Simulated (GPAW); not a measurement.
**Work function of InCl3 monolayer at several levels**

Wanted: work functions and dipole of InCl3 monolayer, with the cost of each level. Where a layer proves gapped, the work function hangs on where the smearing puts the Fermi level, and the band edges take its place.

Calculated with GPAW 26.7.0; GPAW, PAW setups; layer in a repeated cell with vacuum, relaxation of atoms and in-plane cell, in the first sound run; inputs show where later runs differ.

**1. Starting point**

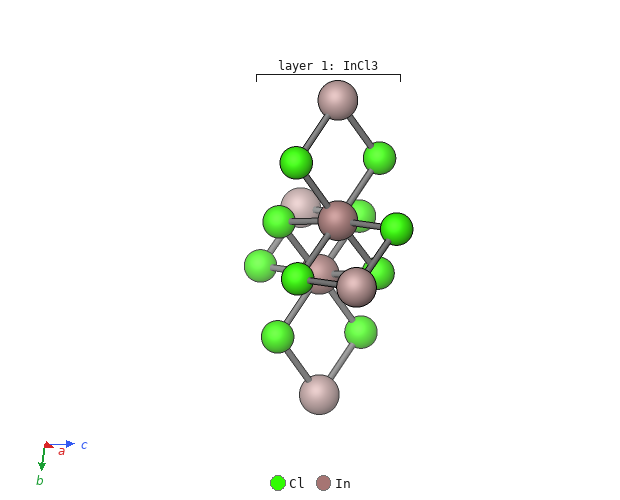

The starting structure, seen from the side, with the c axis across the page (chlorine green, indium brown). Some periodic images of atoms are drawn too.

The cell holds 8 atoms: 6 Cl and 2 In. Its edges and angles: a = 6.052 Å, b = 6.052 Å, c = 16.759 Å, α = 90.0°, β = 90.0°, γ = 120.0°. Vacuum lies along c.

**2. Relaxation**

The atoms are relaxed first, since the surface dipole, and with it the work function, follows the positions of the outer layers.

The input, run.py:

```python
import json
import numpy as np
from ase import Atoms
from ase.filters import FrechetCellFilter
from ase.optimize import BFGS
from gpaw import GPAW, PW

slab = Atoms(
    ['Cl', 'Cl', 'Cl', 'In', 'In', 'Cl', 'Cl', 'Cl'],
    positions=[
        [3.87296, 0.00000, 7.00000],
        [-1.93648, 3.35408, 7.00000],
        [1.08927, 1.88667, 7.00000],
        [-0.00000, 3.49384, 8.37974],
        [3.02575, 1.74692, 8.37974],
        [2.17854, 0.00000, 9.75948],
        [-1.08927, 1.88667, 9.75948],
        [1.93648, 3.35408, 9.75948]],
    cell=[[6.0515, 0.0, 0.0], [-3.02575, 5.24075, 0.0], [0.0, 0.0, 16.7595]],
    pbc=[True, True, True])

slab.calc = GPAW(mode=PW(600), xc='PBE', kpts={'size': (6, 6, 1), 'gamma': True},
                 occupations={'name': 'fermi-dirac', 'width': 0.05}, nbands='160%',
                 convergence={'density': 1e-05}, maxiter=200,
                 symmetry={'tolerance': 1e-3}, txt='slab.txt')
result = {}
# The in-plane cell is free; stress needs a cell that repeats along all three vectors
path = []
opt = BFGS(FrechetCellFilter(slab, mask=[1, 1, 0, 0, 0, 1]), maxstep=0.2)
opt.attach(lambda: path.append((slab.get_potential_energy(), slab.positions.tolist(), slab.get_forces().tolist())))
result['relaxed'] = bool(opt.run(fmax=0.02, steps=45))
result['path'] = path
result['cell'] = slab.cell.tolist()
print('in-plane lattice', slab.cell.cellpar().round(4)[[0, 1, 5]])
energy = slab.get_potential_energy()
fermi = slab.calc.get_fermi_level()
v = slab.calc.get_electrostatic_potential().mean((0, 1)) - fermi
n = slab.calc.get_pseudo_density().mean((0, 1))
L = slab.cell[2, 2]
z = np.arange(len(v)) * L / len(v)
low, high = slab.positions[:, 2].min(), slab.positions[:, 2].max()
below, above = np.interp([low - 4.8, high + 4.8], z, v)
slopes = [np.interp(x, z, np.gradient(v, z)) for x in (low - 4.8, high + 4.8)]
eps = np.array([[slab.calc.get_eigenvalues(k, s) for k in range(len(slab.calc.get_ibz_k_points()))]
                for s in range(slab.calc.get_number_of_spins())]) - fermi
top, bottom = eps[eps < 0].max(), eps[eps > 0].min()
dipole = slab.get_dipole_moment()[2]
print(f'energy {energy:.4f} eV, Fermi level {fermi:.4f} eV, dipole {dipole:.5f} e A')
print(f'potential 4.8 A off the faces, from the Fermi level: lower {below:.4f} eV, upper {above:.4f} eV')
print(f'slope of the potential there: lower {slopes[0]:.5f}, upper {slopes[1]:.5f} eV/A')
print(f'nearest levels on the mesh: {top:.4f} and {bottom:.4f} eV')
print('magnetic moment', round(slab.get_magnetic_moment(), 3))
result.update(energy=energy, fermi=fermi, dipole=dipole, below=below, above=above, slopes=slopes, edges=[top, bottom],
              z=z.tolist(), v=v.tolist(), n=n.tolist(), positions=slab.positions.tolist(),
              forces=slab.get_forces(apply_constraint=False).tolist(), moments=slab.get_magnetic_moments().tolist())
json.dump(result, open('result.json', 'w'))
```

Command:

```
OMP_NUM_THREADS=1 OPENBLAS_NUM_THREADS=1 python run.py
```

Log:

```text
Step          Energy          fmax
BFGS:    0      -23.484891        2.431013
BFGS:    1      -24.059208        1.976308
BFGS:    2      -25.012951        0.774874
BFGS:    3      -25.075125        0.518627
BFGS:    4      -25.090601        0.417233
BFGS:    5      -25.112036        0.308329
BFGS:    6      -25.159131        0.378933
BFGS:    7      -25.226216        0.394422
BFGS:    8      -25.287788        0.281258
BFGS:    9      -25.312872        0.144154
BFGS:   10      -25.316299        0.118203
BFGS:   11      -25.317837        0.111723
BFGS:   12      -25.321186        0.103287
BFGS:   13      -25.327947        0.110815
BFGS:   14      -25.336877        0.097291
BFGS:   15      -25.343219        0.042176
BFGS:   16      -25.344665        0.008750
in-plane lattice [  6.5635   6.5635 120.    ]
energy -25.3447 eV, Fermi level -3.3837 eV, dipole -0.00051 e A
potential 4.8 A off the faces, from the Fermi level: lower 6.3548 eV, upper 6.3555 eV
slope of the potential there: lower -0.00019, upper -0.00014 eV/A
nearest levels on the mesh: -1.8629 and 1.9375 eV
magnetic moment 0.0
```

It took 43 min on 1 thread of Arm Neoverse V2, shared host; peak memory 0.87 GiB.

Numbers from this step:

| Property | Result |
| --- | --- |
| dipole along the normal | -5.05e-4 e·Å |
| levels nearest the Fermi level on the mesh | -1.863, 1.938 eV from the Fermi level |

The electrostatic potential energy of an electron (without an applied field's), less the Fermi level, planar mean by z:

| z (Å) | electrostatic potential energy of an electron (without an applied field's), less the Fermi level, planar mean (eV) |
| --- | --- |
| 0 | 6.36 |
| 1 | 6.35 |
| 2 | 6.35 |
| 3 | 6.35 |
| 4 | 6.35 |
| 5 | 6.30 |
| 6 | 4.69 |
| 7 | -10.7 |
| 8 | -4.09 |
| 9 | -1.65 |
| 10 | -8.92 |
| 11 | 5.63 |
| 12 | 6.33 |
| 13 | 6.35 |
| 14 | 6.36 |
| 15 | 6.36 |
| 16 | 6.36 |

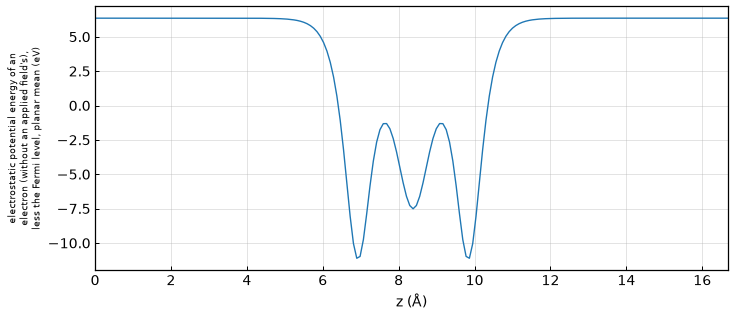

Electrostatic potential energy of an electron (without an applied field's), less the Fermi level, planar mean against z.

The pseudo valence density, planar mean oscillates, so the rows of the table below give means over windows of 2 Å about each position, cut where the curve ends. Its maxima inside the range that stand out by 2 % of the span (Å: e/Å³): 7.2: 0.407, 8.4: 0.742, 9.6: 0.407. Its minima: 7.7: 0.305, 9.1: 0.305.

Table of pseudo valence density, planar mean by z; means over each step:

| z (Å) | pseudo valence density, planar mean (e/Å³) |
| --- | --- |
| 2 | 0 |
| 4 | 5.5e-4 |
| 6 | 0.161 |
| 8 | 0.449 |
| 10 | 0.294 |
| 12 | 0.00705 |
| 14 | 8.6e-6 |

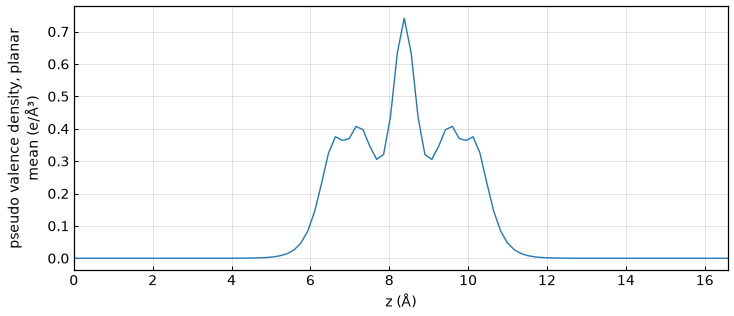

Pseudo valence density, planar mean against z.

The relaxation lowered the energy of the cell by 1.86 eV (energies extrapolated to zero smearing; the optimiser's log prints free energies). The largest force left on a free atom is 0.0071 eV/Å.

**3. The slab's potential**

With the geometry fixed, the planar mean of the potential gives the vacuum level on each side.

This step: GPAW, PAW setups; slab in vacuum (GPAW 26.7.0).

The cell differs from the one that the last finished run ended in (c 16.759 → 16.925 Å).

The input, run.py:

```python
import json
import numpy as np
from ase import Atoms
from gpaw import GPAW, PW

slab = Atoms(
    ['Cl', 'Cl', 'Cl', 'In', 'In', 'Cl', 'Cl', 'Cl'],
    positions=[
        [4.18611, 0.00000, 7.00000],
        [-2.09305, 3.62527, 7.00000],
        [1.18871, 2.05890, 7.00000],
        [0.00000, 3.78946, 8.46242],
        [3.28176, 1.89473, 8.46242],
        [2.37741, -0.00000, 9.92485],
        [-1.18871, 2.05890, 9.92485],
        [2.09305, 3.62527, 9.92485]],
    cell=[[6.56352, 0.0, 0.0], [-3.28176, 5.68417, 0.0], [0.0, 0.0, 16.9248]],
    pbc=[True, True, False])

slab.calc = GPAW(mode=PW(400), xc='PBE', kpts={'size': (6, 6, 1), 'gamma': True},
                 occupations={'name': 'fermi-dirac', 'width': 0.05}, nbands='160%',
                 convergence={'density': 1e-05}, maxiter=200,
                 poissonsolver={'dipolelayer': 'xy'},
                 symmetry={'tolerance': 1e-3}, txt='slab.txt')
result = {}
energy = slab.get_potential_energy()
fermi = slab.calc.get_fermi_level()
v = slab.calc.get_electrostatic_potential().mean((0, 1)) - fermi
n = slab.calc.get_pseudo_density().mean((0, 1))
L = slab.cell[2, 2]
z = np.arange(len(v)) * L / len(v)
low, high = slab.positions[:, 2].min(), slab.positions[:, 2].max()
below, above = np.interp([low - 4.8, high + 4.8], z, v)
slopes = [np.interp(x, z, np.gradient(v, z)) for x in (low - 4.8, high + 4.8)]
eps = np.array([[slab.calc.get_eigenvalues(k, s) for k in range(len(slab.calc.get_ibz_k_points()))]
                for s in range(slab.calc.get_number_of_spins())]) - fermi
top, bottom = eps[eps < 0].max(), eps[eps > 0].min()
dipole = slab.get_dipole_moment()[2]
print(f'energy {energy:.4f} eV, Fermi level {fermi:.4f} eV, dipole {dipole:.5f} e A')
print(f'potential 4.8 A off the faces, from the Fermi level: lower {below:.4f} eV, upper {above:.4f} eV')
print(f'slope of the potential there: lower {slopes[0]:.5f}, upper {slopes[1]:.5f} eV/A')
print(f'nearest levels on the mesh: {top:.4f} and {bottom:.4f} eV')
print('magnetic moment', round(slab.get_magnetic_moment(), 3))
result.update(energy=energy, fermi=fermi, dipole=dipole, below=below, above=above, slopes=slopes, edges=[top, bottom],
              z=z.tolist(), v=v.tolist(), n=n.tolist(), positions=slab.positions.tolist(),
              forces=slab.get_forces(apply_constraint=False).tolist(), moments=slab.get_magnetic_moments().tolist())
json.dump(result, open('result.json', 'w'))
```

Log:

```text
energy -24.8651 eV, Fermi level -3.2848 eV, dipole 0.00149 e A
potential 4.8 A off the faces, from the Fermi level: lower 6.2312 eV, upper 6.2245 eV
slope of the potential there: lower -0.00012, upper 0.00012 eV/A
nearest levels on the mesh: -1.9915 and 1.8047 eV
magnetic moment 0.0
```

Run time: 81 s. Hardware: 1 thread; peak memory 0.36 GiB.

This step gave:

| Property | Result |
| --- | --- |
| dipole along the normal | 0.001487 e·Å |
| levels nearest the Fermi level on the mesh | -1.992, 1.805 eV from the Fermi level |
| upper work function | 6.224 eV |
| lower work function | 6.231 eV |
| upper ionisation energy | 8.216 eV |

Electrostatic potential energy of an electron (without an applied field's), less the Fermi level, planar mean against z:

| z (Å) | electrostatic potential energy of an electron (without an applied field's), less the Fermi level, planar mean (eV) |
| --- | --- |
| 0 | 6.23 |
| 1 | 6.23 |
| 2 | 6.23 |
| 3 | 6.23 |
| 4 | 6.23 |
| 5 | 6.19 |
| 6 | 4.97 |
| 7 | -11.2 |
| 8 | -3.22 |
| 9 | -2.41 |
| 10 | -10.5 |
| 11 | 5.26 |
| 12 | 6.19 |
| 13 | 6.22 |
| 14 | 6.22 |
| 15 | 6.22 |
| 16 | 6.22 |

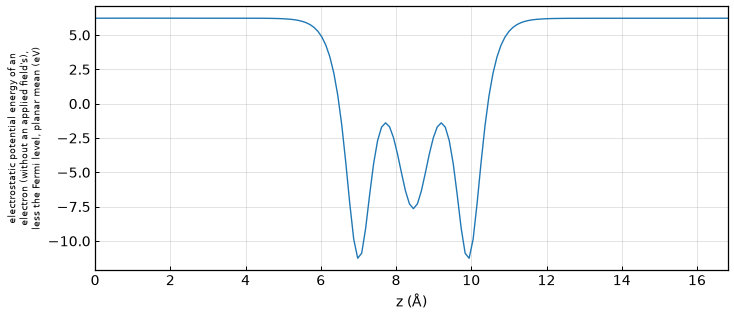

Electrostatic potential energy of an electron (without an applied field's), less the Fermi level, planar mean, plotted against z.

The pseudo valence density, planar mean oscillates, so the rows of the table below give means over windows of 1 Å about each position, cut where the curve ends. Its maxima inside the range that stand out by 2 % of the span (Å: e/Å³): 6.8: 0.377, 7.4: 0.400, 8.5: 0.742, 9.5: 0.400, 10.2: 0.377. Its minima: 7.0: 0.359, 7.8: 0.302, 9.1: 0.302, 9.9: 0.359.

Table of pseudo valence density, planar mean by z; means over each step:

| z (Å) | pseudo valence density, planar mean (e/Å³) |
| --- | --- |
| 3 | 5.6e-6 |
| 4 | 1.5e-4 |
| 5 | 0.00426 |
| 6 | 0.113 |
| 7 | 0.369 |
| 8 | 0.450 |
| 9 | 0.428 |
| 10 | 0.362 |
| 11 | 0.0927 |
| 12 | 0.00349 |
| 13 | 1.1e-4 |
| 14 | 4.3e-6 |

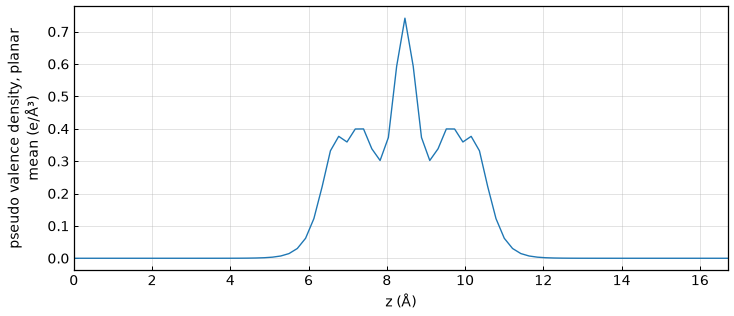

Pseudo valence density, planar mean against z.

The layer is gapped, so the Fermi level lies somewhere inside the gap, set by smearing and numerics, and these work functions are no property of the material; the band edges below the vacuum level are. The potential is flat to 1.2e-4 eV/Å where it is read, so the vacuum is wide enough.

**4. Self-consistent run: xc = "revPBE"**

The same geometry under revPBE, to see how far the functional moves the levels against the vacuum.

run.py, as its differences from that of step 3:

```diff
@@ -19,3 +19,3 @@
 
-slab.calc = GPAW(mode=PW(400), xc='PBE', kpts={'size': (6, 6, 1), 'gamma': True},
+slab.calc = GPAW(mode=PW(400), xc='revPBE', kpts={'size': (6, 6, 1), 'gamma': True},
                  occupations={'name': 'fermi-dirac', 'width': 0.05}, nbands='160%',
```

Log:

```text
energy -23.1699 eV, Fermi level -3.2005 eV, dipole 0.00149 e A
potential 4.8 A off the faces, from the Fermi level: lower 6.1465 eV, upper 6.1398 eV
slope of the potential there: lower -0.00012, upper 0.00012 eV/A
nearest levels on the mesh: -2.0068 and 1.8797 eV
magnetic moment 0.0
```

Run time: 81 s. Hardware: 1 thread; peak memory 0.36 GiB.

Numbers from this step:

- levels nearest the Fermi level on the mesh: -2.007, 1.880 eV from the Fermi level
- upper work function: 6.140 eV
- lower work function: 6.146 eV
- upper ionisation energy: 8.147 eV

Electrostatic potential energy of an electron (without an applied field's), less the Fermi level, planar mean against z:

| z (Å) | electrostatic potential energy of an electron (without an applied field's), less the Fermi level, planar mean (eV) |
| --- | --- |
| 0 | 6.14 |
| 1 | 6.15 |
| 2 | 6.15 |
| 3 | 6.15 |
| 4 | 6.14 |
| 5 | 6.10 |
| 6 | 4.90 |
| 7 | -11.3 |
| 8 | -3.33 |
| 9 | -2.52 |
| 10 | -10.6 |
| 11 | 5.19 |
| 12 | 6.11 |
| 13 | 6.14 |
| 14 | 6.14 |
| 15 | 6.14 |
| 16 | 6.14 |

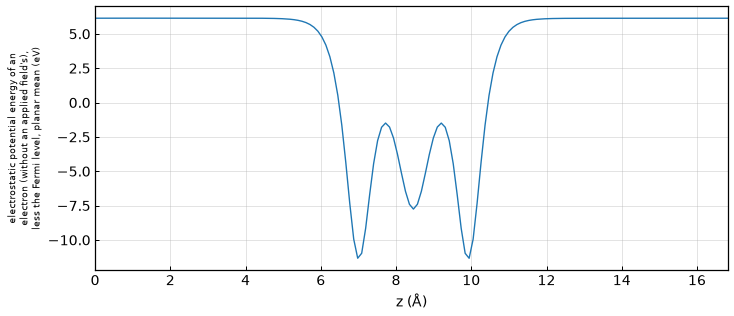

Electrostatic potential energy of an electron (without an applied field's), less the Fermi level, planar mean against z.

The pseudo valence density, planar mean oscillates, so the rows of the table below give means over windows of 1 Å about each position, cut where the curve ends. Its maxima inside the range that stand out by 2 % of the span (Å: e/Å³): 6.8: 0.377, 7.4: 0.400, 8.5: 0.742, 9.5: 0.400, 10.2: 0.377. Its minima: 7.0: 0.359, 7.8: 0.302, 9.1: 0.302, 9.9: 0.359.

Pseudo valence density, planar mean against z; means over each step:

| z (Å) | pseudo valence density, planar mean (e/Å³) |
| --- | --- |
| 3 | 5.9e-6 |
| 4 | 1.6e-4 |
| 5 | 0.00421 |
| 6 | 0.113 |
| 7 | 0.369 |
| 8 | 0.450 |
| 9 | 0.428 |
| 10 | 0.362 |
| 11 | 0.0927 |
| 12 | 0.00345 |
| 13 | 1.2e-4 |
| 14 | 4.5e-6 |

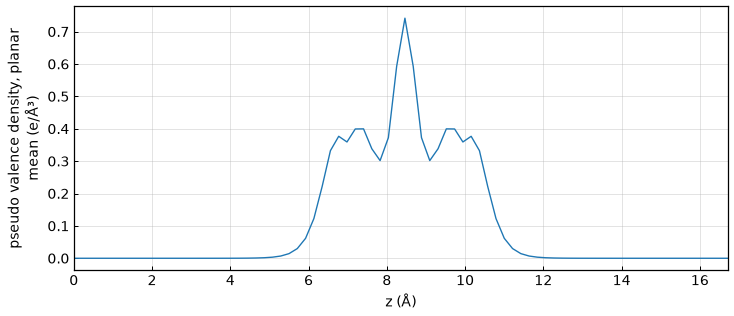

Pseudo valence density, planar mean against z.

Force by atom:

| atom | x (eV/Å) | y (eV/Å) | z (eV/Å) | size |
| --- | --- | --- | --- | --- |
| Cl1 | 0.065 | 0.000 | -0.137 | 0.152 |
| Cl2 | -0.033 | 0.057 | -0.137 | 0.152 |
| Cl3 | -0.033 | -0.057 | -0.137 | 0.152 |
| In4 | 0.000 | 0.000 | 0.000 | 0.000 |
| In5 | 0.000 | 0.000 | 0.000 | 0.000 |
| Cl6 | -0.065 | 0.000 | 0.137 | 0.152 |
| Cl7 | 0.033 | -0.057 | 0.137 | 0.152 |
| Cl8 | 0.033 | 0.057 | 0.137 | 0.152 |

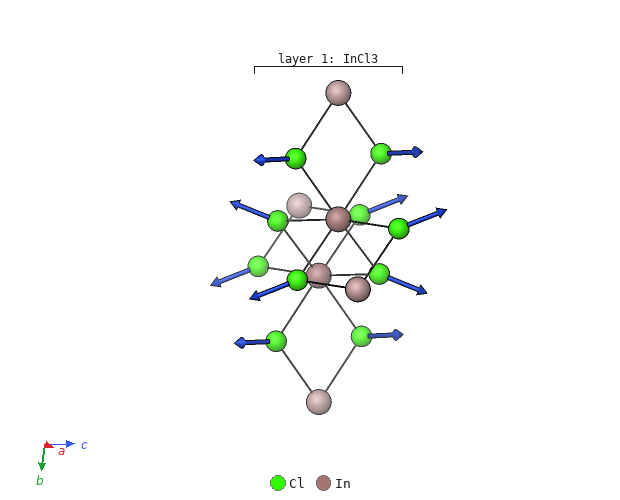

Force as arrows, the longest 0.152 eV/Å. Some periodic images of atoms are drawn too.

The highest filled level lies 2.01 eV under the Fermi level, so the ionisation energy from the upper face is 6.140 + 2.01 = 8.147 eV, against 8.216 eV in the base run.

**5. Self-consistent run: xc = "RPBE"**

The same geometry under RPBE, to see how far the functional moves the levels against the vacuum.

run.py, as its differences from that of step 4:

```diff
@@ -19,3 +19,3 @@
 
-slab.calc = GPAW(mode=PW(400), xc='revPBE', kpts={'size': (6, 6, 1), 'gamma': True},
+slab.calc = GPAW(mode=PW(400), xc='RPBE', kpts={'size': (6, 6, 1), 'gamma': True},
                  occupations={'name': 'fermi-dirac', 'width': 0.05}, nbands='160%',
```

Log:

```text
energy -23.0617 eV, Fermi level -3.2010 eV, dipole 0.00149 e A
potential 4.8 A off the faces, from the Fermi level: lower 6.1570 eV, upper 6.1502 eV
slope of the potential there: lower -0.00012, upper 0.00012 eV/A
nearest levels on the mesh: -2.0098 and 1.8899 eV
magnetic moment 0.0
```

Wall time 81 s (1 thread); peak memory 0.36 GiB.

Numbers from this step:

* dipole along the normal: 0.001486 e·Å
* levels nearest the Fermi level on the mesh: -2.010, 1.890 eV from the Fermi level
* upper work function: 6.150 eV
* lower work function: 6.157 eV
* upper ionisation energy: 8.160 eV

Electrostatic potential energy of an electron (without an applied field's), less the Fermi level, planar mean against z:

| z (Å) | electrostatic potential energy of an electron (without an applied field's), less the Fermi level, planar mean (eV) |
| --- | --- |
| 0 | 6.15 |
| 1 | 6.16 |
| 2 | 6.16 |
| 3 | 6.16 |
| 4 | 6.16 |
| 5 | 6.11 |
| 6 | 4.89 |
| 7 | -11.3 |
| 8 | -3.36 |
| 9 | -2.55 |
| 10 | -10.6 |
| 11 | 5.18 |
| 12 | 6.12 |
| 13 | 6.15 |
| 14 | 6.15 |
| 15 | 6.15 |
| 16 | 6.15 |

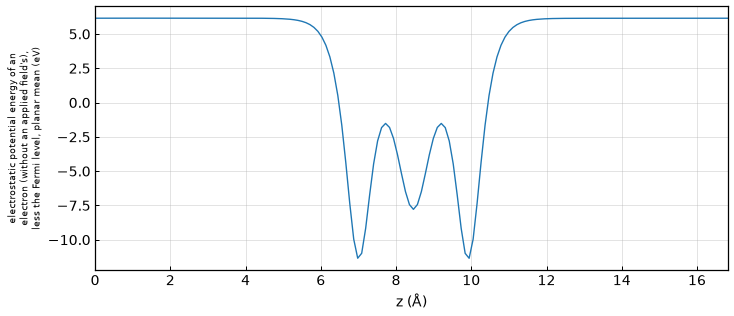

Electrostatic potential energy of an electron (without an applied field's), less the Fermi level, planar mean against z.

The highest filled level lies 2.01 eV under the Fermi level, so the ionisation energy from the upper face is 6.150 + 2.01 = 8.160 eV, against 8.216 eV in the base run.

**6. Self-consistent run: xc = "LDA"**

The same geometry under LDA, to see how far the functional moves the levels against the vacuum.

run.py, as its differences from that of step 5:

```diff
@@ -19,3 +19,3 @@
 
-slab.calc = GPAW(mode=PW(400), xc='RPBE', kpts={'size': (6, 6, 1), 'gamma': True},
+slab.calc = GPAW(mode=PW(400), xc='LDA', kpts={'size': (6, 6, 1), 'gamma': True},
                  occupations={'name': 'fermi-dirac', 'width': 0.05}, nbands='160%',
```

Log:

```text
energy -28.3497 eV, Fermi level -3.5201 eV, dipole 0.00149 e A
potential 4.8 A off the faces, from the Fermi level: lower 6.4532 eV, upper 6.4465 eV
slope of the potential there: lower -0.00011, upper 0.00011 eV/A
nearest levels on the mesh: -1.9299 and 1.6455 eV
magnetic moment 0.0
```

Run time: 77 s. Hardware: 1 thread; peak memory 0.36 GiB.

This step gave:

```
dipole along the normal                    : 0.001491 e·Å
levels nearest the Fermi level on the mesh : -1.930, 1.646 eV from the Fermi level
upper work function                        : 6.446 eV
lower work function                        : 6.453 eV
upper ionisation energy                    : 8.376 eV
```

The highest filled level lies 1.93 eV under the Fermi level, so the ionisation energy from the upper face is 6.446 + 1.93 = 8.376 eV, against 8.216 eV in the base run.

(Part 1 of 2 ends here.)

[Logs are printed without paths, hosts, clocks, repeated set-up lines and the standing remarks that a program may print on its own settings, such as how far it seeks lower states.]

[Hosts, paths, dates, database ids (printed as entryN), source tags and the programs' standing remarks are cut or masked in the printed files.]
